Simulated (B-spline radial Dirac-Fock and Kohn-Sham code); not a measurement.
The ion Bk¹¹⁺, configuration [Xe] 4f14 5d10 5f4 6s2 6p2. Method: Thomson × f² and Klein–Nishina × S on Dirac–Fock densities, without anomalous dispersion (computed with a B-spline radial code).

What should this plot look like? Coherent and incoherent photon scattering cross sections against photon energy, computed at the marked points and joined by straight lines.

Coherent scattering falls from 4650 b at 2.00 keV to 1.73 b at 1.00 MeV. Incoherent scattering is largest at 100 keV among the points computed (34.0 b), and it overtakes the coherent part between 100 keV and 500 keV.

The result:

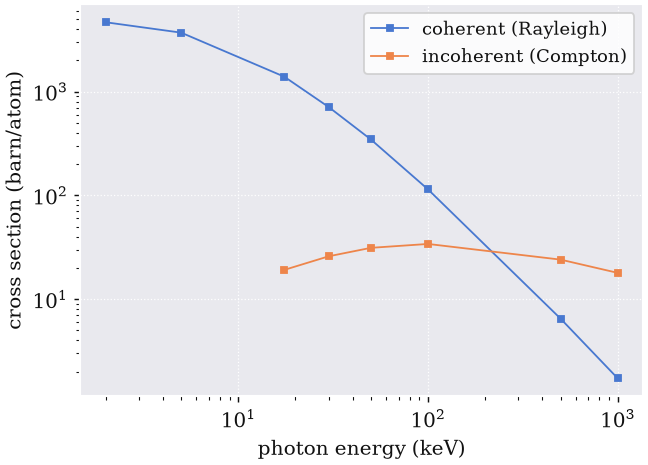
